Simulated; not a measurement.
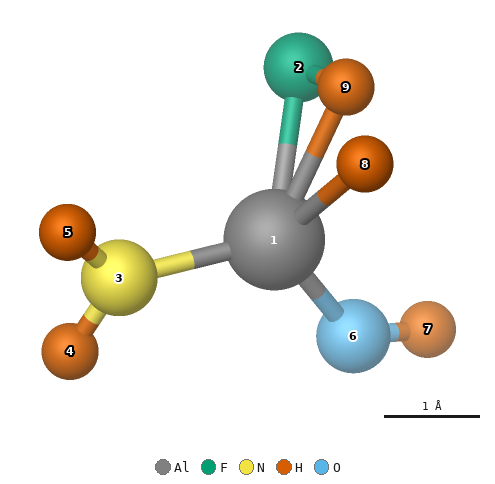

**Figure 1.** The input geometry (ball-and-stick view, seen at a tilt; atoms are numbered from 1 in the order of the input). Sticks mark near contacts. Bond lengths as drawn: Al–F 1.89 Å, Al–H 1.73 to 1.83 Å, Al–N 1.76 Å, Al–O 1.68 Å, F–H 1.08 Å, H–N 1.00 Å and H–O 0.94 Å.

## Molecular dynamics of AlNH₅OF (part 1 of 3)

System: AlNH₅OF.
Method: RHF/def2-SVP.

It belongs to a series of runs on one base structure; here: dynamics from the highest image of the converged band. Figures and captions count atoms from 1; the log counts them from 0 in places.

**The input**
```yaml
crystal:
  periodic: [false, false, false]
  atoms:
    - { symbol: Al, position_ang: [0.079668, 0.266908, -0.127302] }
    - { symbol: F, position_ang: [0.138593, 0.074346, 1.753132] }
    - { symbol: "N", position_ang: [1.622799, 0.036693, -0.940272] }
    - { symbol: H, position_ang: [1.742607, -0.566748, -1.730934] }
    - { symbol: H, position_ang: [2.492702, 0.475119, -0.710671] }
    - { symbol: O, position_ang: [-1.322793, -0.420852, -0.752309] }
    - { symbol: H, position_ang: [-2.194237, -0.565086, -0.434582] }
    - { symbol: H, position_ang: [-0.100419, 1.818589, 0.627339] }
    - { symbol: H, position_ang: [0.00028, 1.117333, 1.495298] }
basis:
  gaussian: { orbitals: def2-SVP }
hamiltonian:
  xc: hf
md:
  timestep: 0.5
  n_steps: 200
  ensemble: nve
  temperature: 300.0
  initial_velocities: maxwell_boltzmann
  seed: 8071
```

Run on 1 thread of Arm Neoverse V2, 24 GiB of memory available, shared host.

Launched with:
```bash
dft run input.yaml --threads 1 --pin off --max-ram 2048MiB --backend cpu --events-out ev --progress --plain --runs-dir out
```

**The program's output**
```
Engine: dft, aarch64-unknown-linux-gnu
Functional definition: HF
  exchange = exact_x
  correlation = 0
878 factors; integrals over basis functions are off by at most 3.5e-4 eV
mean field evaluation 1: about -12876.8722 eV, gradient 5.0e1 eV
mean field evaluation 2: about -12876.9165 eV, gradient 5.0e1 eV
mean field evaluation 4: about -12881.7003 eV, gradient 2.6e0 eV
mean field evaluation 8: about -12881.7341 eV, gradient 2.1e-1 eV
mean field -12881.73426475 eV, -473.3950026766 hartree, gradient 2.7e-5 eV, S^2 0.000000; 0 other end points of the search recorded, 0 dependent functions left out
the calculation of the forces begins
reference -12881.73426475 eV, -473.3950026766 hartree; 21, 21 occupied and 64, 64 virtual orbitals, 878 factors
md step     0: t =     0.00 fs  T =   300.0 K  F+E_penalty+E_count = -12881.73426475 eV  E_kin = 0.271446 eV  conserved = -12881.46281876 eV  (34 SCF iters)
these checks for a lower state are left out or cut short: starts, cluster_reference, orbital_swaps, neighbouring_geometries, increment
878 factors; integrals over basis functions are off by at most 3.5e-4 eV
mean field evaluation 16: about -12881.7262 eV, gradient 2.7e-4 eV
mean field -12881.72620989 eV, -473.3947066657 hartree, gradient 3.8e-5 eV, S^2 0.000000; 0 other end points of the search recorded, 0 dependent functions left out
the calculation of the forces begins
reference -12881.72620989 eV, -473.3947066657 hartree; 21, 21 occupied and 64, 64 virtual orbitals, 878 factors
md step     1: t =     0.50 fs  T =   291.4 K  F+E_penalty+E_count = -12881.72620989 eV  E_kin = 0.263673 eV  conserved = -12881.46253729 eV  (33 SCF iters)
[... from here on the SCF iterations and repeated set-up lines of each step are left out, up to the last step ...]
md step     2: t =     1.00 fs  T =   269.5 K  F+E_penalty+E_count = -12881.70589176 eV  E_kin = 0.243891 eV  conserved = -12881.46200026 eV  (33 SCF iters)
md step     3: t =     1.50 fs  T =   243.1 K  F+E_penalty+E_count = -12881.68141699 eV  E_kin = 0.219960 eV  conserved = -12881.46145695 eV  (32 SCF iters)
md step     4: t =     2.00 fs  T =   221.1 K  F+E_penalty+E_count = -12881.66114554 eV  E_kin = 0.200029 eV  conserved = -12881.46111610 eV  (34 SCF iters)
md step     5: t =     2.50 fs  T =   209.2 K  F+E_penalty+E_count = -12881.65039646 eV  E_kin = 0.189325 eV  conserved = -12881.46107129 eV  (35 SCF iters)
md step     6: t =     3.00 fs  T =   208.5 K  F+E_penalty+E_count = -12881.64991687 eV  E_kin = 0.188626 eV  conserved = -12881.46129078 eV  (34 SCF iters)
md step     7: t =     3.50 fs  T =   215.2 K  F+E_penalty+E_count = -12881.65633336 eV  E_kin = 0.194681 eV  conserved = -12881.46165284 eV  (34 SCF iters)
md step     8: t =     4.00 fs  T =   223.3 K  F+E_penalty+E_count = -12881.66407018 eV  E_kin = 0.202078 eV  conserved = -12881.46199266 eV  (33 SCF iters)
md step     9: t =     4.50 fs  T =   227.5 K  F+E_penalty+E_count = -12881.66799598 eV  E_kin = 0.205854 eV  conserved = -12881.46214219 eV  (35 SCF iters)
md step    10: t =     5.00 fs  T =   225.6 K  F+E_penalty+E_count = -12881.66607511 eV  E_kin = 0.204088 eV  conserved = -12881.46198729 eV  (34 SCF iters)
md step    11: t =     5.50 fs  T =   220.5 K  F+E_penalty+E_count = -12881.66106282 eV  E_kin = 0.199511 eV  conserved = -12881.46155202 eV  (34 SCF iters)
md step    12: t =     6.00 fs  T =   219.9 K  F+E_penalty+E_count = -12881.65998762 eV  E_kin = 0.198934 eV  conserved = -12881.46105399 eV  (33 SCF iters)
md step    13: t =     6.50 fs  T =   232.0 K  F+E_penalty+E_count = -12881.67073661 eV  E_kin = 0.209909 eV  conserved = -12881.46082748 eV  (34 SCF iters)
md step    14: t =     7.00 fs  T =   260.8 K  F+E_penalty+E_count = -12881.69704390 eV  E_kin = 0.235943 eV  conserved = -12881.46110077 eV  (32 SCF iters)
md step    15: t =     7.50 fs  T =   302.1 K  F+E_penalty+E_count = -12881.73519014 eV  E_kin = 0.273390 eV  conserved = -12881.46180055 eV  (33 SCF iters)
md step    16: t =     8.00 fs  T =   345.5 K  F+E_penalty+E_count = -12881.77520914 eV  E_kin = 0.312629 eV  conserved = -12881.46258033 eV  (33 SCF iters)
md step    17: t =     8.50 fs  T =   379.2 K  F+E_penalty+E_count = -12881.80617575 eV  E_kin = 0.343145 eV  conserved = -12881.46303108 eV  (33 SCF iters)
md step    18: t =     9.00 fs  T =   397.4 K  F+E_penalty+E_count = -12881.82243524 eV  E_kin = 0.359552 eV  conserved = -12881.46288281 eV  (33 SCF iters)
md step    19: t =     9.50 fs  T =   403.9 K  F+E_penalty+E_count = -12881.82761380 eV  E_kin = 0.365488 eV  conserved = -12881.46212574 eV  (32 SCF iters)
md step    20: t =    10.00 fs  T =   412.5 K  F+E_penalty+E_count = -12881.83437851 eV  E_kin = 0.373268 eV  conserved = -12881.46111100 eV  (36 SCF iters)
md step    21: t =    10.50 fs  T =   440.1 K  F+E_penalty+E_count = -12881.85867647 eV  E_kin = 0.398190 eV  conserved = -12881.46048682 eV  (34 SCF iters)
md step    22: t =    11.00 fs  T =   496.5 K  F+E_penalty+E_count = -12881.91001186 eV  E_kin = 0.449284 eV  conserved = -12881.46072815 eV  (34 SCF iters)
md step    23: t =    11.50 fs  T =   578.0 K  F+E_penalty+E_count = -12881.98465995 eV  E_kin = 0.523006 eV  conserved = -12881.46165350 eV  (35 SCF iters)
md step    24: t =    12.00 fs  T =   669.5 K  F+E_penalty+E_count = -12882.06835756 eV  E_kin = 0.605734 eV  conserved = -12881.46262322 eV  (34 SCF iters)
md step    25: t =    12.50 fs  T =   754.4 K  F+E_penalty+E_count = -12882.14573839 eV  E_kin = 0.682593 eV  conserved = -12881.46314489 eV  (34 SCF iters)
md step    26: t =    13.00 fs  T =   823.3 K  F+E_penalty+E_count = -12882.20805937 eV  E_kin = 0.744947 eV  conserved = -12881.46311212 eV  (34 SCF iters)
md step    27: t =    13.50 fs  T =   876.1 K  F+E_penalty+E_count = -12882.25535258 eV  E_kin = 0.792713 eV  conserved = -12881.46264001 eV  (34 SCF iters)
md step    28: t =    14.00 fs  T =   920.6 K  F+E_penalty+E_count = -12882.29486045 eV  E_kin = 0.832944 eV  conserved = -12881.46191681 eV  (34 SCF iters)
md step    29: t =    14.50 fs  T =   968.9 K  F+E_penalty+E_count = -12882.33790911 eV  E_kin = 0.876695 eV  conserved = -12881.46121379 eV  (34 SCF iters)
md step    30: t =    15.00 fs  T =  1032.8 K  F+E_penalty+E_count = -12882.39540399 eV  E_kin = 0.934509 eV  conserved = -12881.46089506 eV  (35 SCF iters)
md step    31: t =    15.50 fs  T =  1117.2 K  F+E_penalty+E_count = -12882.47214754 eV  E_kin = 1.010886 eV  conserved = -12881.46126160 eV  (35 SCF iters)
md step    32: t =    16.00 fs  T =  1215.9 K  F+E_penalty+E_count = -12882.56246971 eV  E_kin = 1.100201 eV  conserved = -12881.46226909 eV  (34 SCF iters)
md step    33: t =    16.50 fs  T =  1312.9 K  F+E_penalty+E_count = -12882.65126734 eV  E_kin = 1.187896 eV  conserved = -12881.46337102 eV  (33 SCF iters)
md step    34: t =    17.00 fs  T =  1391.2 K  F+E_penalty+E_count = -12882.72248436 eV  E_kin = 1.258743 eV  conserved = -12881.46374163 eV  (33 SCF iters)
md step    35: t =    17.50 fs  T =  1445.9 K  F+E_penalty+E_count = -12882.77125697 eV  E_kin = 1.308303 eV  conserved = -12881.46295440 eV  (33 SCF iters)
md step    36: t =    18.00 fs  T =  1489.6 K  F+E_penalty+E_count = -12882.80950312 eV  E_kin = 1.347827 eV  conserved = -12881.46167640 eV  (33 SCF iters)
md step    37: t =    18.50 fs  T =  1541.2 K  F+E_penalty+E_count = -12882.85575332 eV  E_kin = 1.394525 eV  conserved = -12881.46122850 eV  (32 SCF iters)
md step    38: t =    19.00 fs  T =  1607.6 K  F+E_penalty+E_count = -12882.91658070 eV  E_kin = 1.454617 eV  conserved = -12881.46196353 eV  (33 SCF iters)
md step    39: t =    19.50 fs  T =  1678.5 K  F+E_penalty+E_count = -12882.98160202 eV  E_kin = 1.518708 eV  conserved = -12881.46289380 eV  (33 SCF iters)
md step    40: t =    20.00 fs  T =  1739.4 K  F+E_penalty+E_count = -12883.03700891 eV  E_kin = 1.573862 eV  conserved = -12881.46314662 eV  (33 SCF iters)
md step    41: t =    20.50 fs  T =  1785.6 K  F+E_penalty+E_count = -12883.07841995 eV  E_kin = 1.615639 eV  conserved = -12881.46278056 eV  (33 SCF iters)
md step    42: t =    21.00 fs  T =  1822.0 K  F+E_penalty+E_count = -12883.11087553 eV  E_kin = 1.648575 eV  conserved = -12881.46230036 eV  (37 SCF iters)
md step    43: t =    21.50 fs  T =  1856.3 K  F+E_penalty+E_count = -12883.14167379 eV  E_kin = 1.679604 eV  conserved = -12881.46207000 eV  (32 SCF iters)
md step    44: t =    22.00 fs  T =  1892.6 K  F+E_penalty+E_count = -12883.17465607 eV  E_kin = 1.712494 eV  conserved = -12881.46216227 eV  (32 SCF iters)
md step    45: t =    22.50 fs  T =  1929.9 K  F+E_penalty+E_count = -12883.20872327 eV  E_kin = 1.746249 eV  conserved = -12881.46247441 eV  (33 SCF iters)
md step    46: t =    23.00 fs  T =  1963.2 K  F+E_penalty+E_count = -12883.23918227 eV  E_kin = 1.776304 eV  conserved = -12881.46287838 eV  (32 SCF iters)
md step    47: t =    23.50 fs  T =  1985.5 K  F+E_penalty+E_count = -12883.25977963 eV  E_kin = 1.796516 eV  conserved = -12881.46326383 eV  (33 SCF iters)
md step    48: t =    24.00 fs  T =  1990.8 K  F+E_penalty+E_count = -12883.26476630 eV  E_kin = 1.801331 eV  conserved = -12881.46343570 eV  (33 SCF iters)
md step    49: t =    24.50 fs  T =  1977.3 K  F+E_penalty+E_count = -12883.25219835 eV  E_kin = 1.789112 eV  conserved = -12881.46308645 eV  (31 SCF iters)
md step    50: t =    25.00 fs  T =  1951.7 K  F+E_penalty+E_count = -12883.22818985 eV  E_kin = 1.765969 eV  conserved = -12881.46222086 eV  (32 SCF iters)
md step    51: t =    25.50 fs  T =  1927.6 K  F+E_penalty+E_count = -12883.20582254 eV  E_kin = 1.744166 eV  conserved = -12881.46165664 eV  (32 SCF iters)
md step    52: t =    26.00 fs  T =  1912.8 K  F+E_penalty+E_count = -12883.19303448 eV  E_kin = 1.730771 eV  conserved = -12881.46226319 eV  (32 SCF iters)
md step    53: t =    26.50 fs  T =  1898.0 K  F+E_penalty+E_count = -12883.18093319 eV  E_kin = 1.717383 eV  conserved = -12881.46355025 eV  (32 SCF iters)
md step    54: t =    27.00 fs  T =  1864.1 K  F+E_penalty+E_count = -12883.15086995 eV  E_kin = 1.686687 eV  conserved = -12881.46418280 eV  (31 SCF iters)
md step    55: t =    27.50 fs  T =  1801.2 K  F+E_penalty+E_count = -12883.09337213 eV  E_kin = 1.629757 eV  conserved = -12881.46361493 eV  (31 SCF iters)
md step    56: t =    28.00 fs  T =  1718.0 K  F+E_penalty+E_count = -12883.01677473 eV  E_kin = 1.554443 eV  conserved = -12881.46233201 eV  (33 SCF iters)
md step    57: t =    28.50 fs  T =  1635.2 K  F+E_penalty+E_count = -12882.94069736 eV  E_kin = 1.479603 eV  conserved = -12881.46109483 eV  (33 SCF iters)
md step    58: t =    29.00 fs  T =  1573.9 K  F+E_penalty+E_count = -12882.88451928 eV  E_kin = 1.424099 eV  conserved = -12881.46042051 eV  (34 SCF iters)
md step    59: t =    29.50 fs  T =  1545.6 K  F+E_penalty+E_count = -12882.85897141 eV  E_kin = 1.398467 eV  conserved = -12881.46050479 eV  (34 SCF iters)
md step    60: t =    30.00 fs  T =  1548.9 K  F+E_penalty+E_count = -12882.86274787 eV  E_kin = 1.401466 eV  conserved = -12881.46128207 eV  (34 SCF iters)
md step    61: t =    30.50 fs  T =  1570.6 K  F+E_penalty+E_count = -12882.88358078 eV  E_kin = 1.421140 eV  conserved = -12881.46244093 eV  (33 SCF iters)
md step    62: t =    31.00 fs  T =  1591.6 K  F+E_penalty+E_count = -12882.90348032 eV  E_kin = 1.440073 eV  conserved = -12881.46340683 eV  (33 SCF iters)
md step    63: t =    31.50 fs  T =  1596.6 K  F+E_penalty+E_count = -12882.90804864 eV  E_kin = 1.444599 eV  conserved = -12881.46344976 eV  (32 SCF iters)
md step    64: t =    32.00 fs  T =  1586.3 K  F+E_penalty+E_count = -12882.89753793 eV  E_kin = 1.435353 eV  conserved = -12881.46218474 eV  (32 SCF iters)
md step    65: t =    32.50 fs  T =  1581.9 K  F+E_penalty+E_count = -12882.89165800 eV  E_kin = 1.431308 eV  conserved = -12881.46034971 eV  (35 SCF iters)
md step    66: t =    33.00 fs  T =  1611.3 K  F+E_penalty+E_count = -12882.91759956 eV  E_kin = 1.457940 eV  conserved = -12881.45965935 eV  (33 SCF iters)
md step    67: t =    33.50 fs  T =  1684.6 K  F+E_penalty+E_count = -12882.98523980 eV  E_kin = 1.524297 eV  conserved = -12881.46094286 eV  (32 SCF iters)
md step    68: t =    34.00 fs  T =  1782.2 K  F+E_penalty+E_count = -12883.07557437 eV  E_kin = 1.612543 eV  conserved = -12881.46303163 eV  (33 SCF iters)
md step    69: t =    34.50 fs  T =  1870.8 K  F+E_penalty+E_count = -12883.15706129 eV  E_kin = 1.692762 eV  conserved = -12881.46429935 eV  (32 SCF iters)
md step    70: t =    35.00 fs  T =  1928.8 K  F+E_penalty+E_count = -12883.20950157 eV  E_kin = 1.745258 eV  conserved = -12881.46424316 eV  (31 SCF iters)
md step    71: t =    35.50 fs  T =  1955.5 K  F+E_penalty+E_count = -12883.23270824 eV  E_kin = 1.769382 eV  conserved = -12881.46332633 eV  (32 SCF iters)
md step    72: t =    36.00 fs  T =  1965.1 K  F+E_penalty+E_count = -12883.24032587 eV  E_kin = 1.778089 eV  conserved = -12881.46223655 eV  (32 SCF iters)
md step    73: t =    36.50 fs  T =  1975.8 K  F+E_penalty+E_count = -12883.24923243 eV  E_kin = 1.787732 eV  conserved = -12881.46150030 eV  (33 SCF iters)
md step    74: t =    37.00 fs  T =  1999.9 K  F+E_penalty+E_count = -12883.27093815 eV  E_kin = 1.809525 eV  conserved = -12881.46141328 eV  (32 SCF iters)
md step    75: t =    37.50 fs  T =  2038.7 K  F+E_penalty+E_count = -12883.30666939 eV  E_kin = 1.844633 eV  conserved = -12881.46203689 eV  (32 SCF iters)
md step    76: t =    38.00 fs  T =  2081.5 K  F+E_penalty+E_count = -12883.34648448 eV  E_kin = 1.883341 eV  conserved = -12881.46314358 eV  (32 SCF iters)
md step    77: t =    38.50 fs  T =  2109.9 K  F+E_penalty+E_count = -12883.37322796 eV  E_kin = 1.909078 eV  conserved = -12881.46414996 eV  (33 SCF iters)
md step    78: t =    39.00 fs  T =  2108.3 K  F+E_penalty+E_count = -12883.37189255 eV  E_kin = 1.907617 eV  conserved = -12881.46427603 eV  (32 SCF iters)
md step    79: t =    39.50 fs  T =  2075.5 K  F+E_penalty+E_count = -12883.34118704 eV  E_kin = 1.877976 eV  conserved = -12881.46321071 eV  (32 SCF iters)
md step    80: t =    40.00 fs  T =  2028.5 K  F+E_penalty+E_count = -12883.29720146 eV  E_kin = 1.835385 eV  conserved = -12881.46181688 eV  (31 SCF iters)
md step    81: t =    40.50 fs  T =  1988.1 K  F+E_penalty+E_count = -12883.26032684 eV  E_kin = 1.798901 eV  conserved = -12881.46142560 eV  (33 SCF iters)
md step    82: t =    41.00 fs  T =  1961.0 K  F+E_penalty+E_count = -12883.23646265 eV  E_kin = 1.774344 eV  conserved = -12881.46211904 eV  (32 SCF iters)
md step    83: t =    41.50 fs  T =  1937.0 K  F+E_penalty+E_count = -12883.21549790 eV  E_kin = 1.752659 eV  conserved = -12881.46283903 eV  (32 SCF iters)
md step    84: t =    42.00 fs  T =  1904.3 K  F+E_penalty+E_count = -12883.18597707 eV  E_kin = 1.723026 eV  conserved = -12881.46295085 eV  (35 SCF iters)
md step    85: t =    42.50 fs  T =  1859.5 K  F+E_penalty+E_count = -12883.14511477 eV  E_kin = 1.682507 eV  conserved = -12881.46260806 eV  (36 SCF iters)
md step    86: t =    43.00 fs  T =  1807.4 K  F+E_penalty+E_count = -12883.09755600 eV  E_kin = 1.635416 eV  conserved = -12881.46213961 eV  (36 SCF iters)
md step    87: t =    43.50 fs  T =  1755.9 K  F+E_penalty+E_count = -12883.05054303 eV  E_kin = 1.588805 eV  conserved = -12881.46173768 eV  (35 SCF iters)
md step    88: t =    44.00 fs  T =  1712.0 K  F+E_penalty+E_count = -12883.01053225 eV  E_kin = 1.549008 eV  conserved = -12881.46152402 eV  (37 SCF iters)
md step    89: t =    44.50 fs  T =  1679.2 K  F+E_penalty+E_count = -12882.98095675 eV  E_kin = 1.519339 eV  conserved = -12881.46161779 eV  (36 SCF iters)
md step    90: t =    45.00 fs  T =  1655.9 K  F+E_penalty+E_count = -12882.96037961 eV  E_kin = 1.498322 eV  conserved = -12881.46205783 eV  (36 SCF iters)
md step    91: t =    45.50 fs  T =  1635.2 K  F+E_penalty+E_count = -12882.94220759 eV  E_kin = 1.479567 eV  conserved = -12881.46264062 eV  (36 SCF iters)
md step    92: t =    46.00 fs  T =  1608.4 K  F+E_penalty+E_count = -12882.91821149 eV  E_kin = 1.455354 eV  conserved = -12881.46285761 eV  (36 SCF iters)
md step    93: t =    46.50 fs  T =  1573.8 K  F+E_penalty+E_count = -12882.88622377 eV  E_kin = 1.423980 eV  conserved = -12881.46224407 eV  (37 SCF iters)
md step    94: t =    47.00 fs  T =  1541.9 K  F+E_penalty+E_count = -12882.85625225 eV  E_kin = 1.395102 eV  conserved = -12881.46114998 eV  (36 SCF iters)
md step    95: t =    47.50 fs  T =  1529.1 K  F+E_penalty+E_count = -12882.84436268 eV  E_kin = 1.383525 eV  conserved = -12881.46083791 eV  (36 SCF iters)
md step    96: t =    48.00 fs  T =  1539.2 K  F+E_penalty+E_count = -12882.85464322 eV  E_kin = 1.392709 eV  conserved = -12881.46193378 eV  (37 SCF iters)
md step    97: t =    48.50 fs  T =  1555.5 K  F+E_penalty+E_count = -12882.87082133 eV  E_kin = 1.407442 eV  conserved = -12881.46337975 eV  (37 SCF iters)
md step    98: t =    49.00 fs  T =  1555.3 K  F+E_penalty+E_count = -12882.87108139 eV  E_kin = 1.407244 eV  conserved = -12881.46383767 eV  (37 SCF iters)
md step    99: t =    49.50 fs  T =  1530.1 K  F+E_penalty+E_count = -12882.84756110 eV  E_kin = 1.384438 eV  conserved = -12881.46312352 eV  (36 SCF iters)
md step   100: t =    50.00 fs  T =  1489.9 K  F+E_penalty+E_count = -12882.81005626 eV  E_kin = 1.348116 eV  conserved = -12881.46193991 eV  (37 SCF iters)
md step   101: t =    50.50 fs  T =  1453.4 K  F+E_penalty+E_count = -12882.77612734 eV  E_kin = 1.315078 eV  conserved = -12881.46104889 eV  (37 SCF iters)
md step   102: t =    51.00 fs  T =  1435.2 K  F+E_penalty+E_count = -12882.75941709 eV  E_kin = 1.298574 eV  conserved = -12881.46084274 eV  (37 SCF iters)
md step   103: t =    51.50 fs  T =  1438.8 K  F+E_penalty+E_count = -12882.76320202 eV  E_kin = 1.301879 eV  conserved = -12881.46132340 eV  (37 SCF iters)
md step   104: t =    52.00 fs  T =  1456.4 K  F+E_penalty+E_count = -12882.78002557 eV  E_kin = 1.317777 eV  conserved = -12881.46224847 eV  (37 SCF iters)
md step   105: t =    52.50 fs  T =  1472.4 K  F+E_penalty+E_count = -12882.79547307 eV  E_kin = 1.332236 eV  conserved = -12881.46323711 eV  (37 SCF iters)
md step   106: t =    53.00 fs  T =  1470.7 K  F+E_penalty+E_count = -12882.79446664 eV  E_kin = 1.330693 eV  conserved = -12881.46377375 eV  (38 SCF iters)
md step   107: t =    53.50 fs  T =  1443.7 K  F+E_penalty+E_count = -12882.76956859 eV  E_kin = 1.306251 eV  conserved = -12881.46331784 eV  (37 SCF iters)
```

The run behind this (9 atoms in its input) took 2.8 min of wall time on one thread of Arm Neoverse V2. The machine was shared, so the time is rough. The program was a development build.
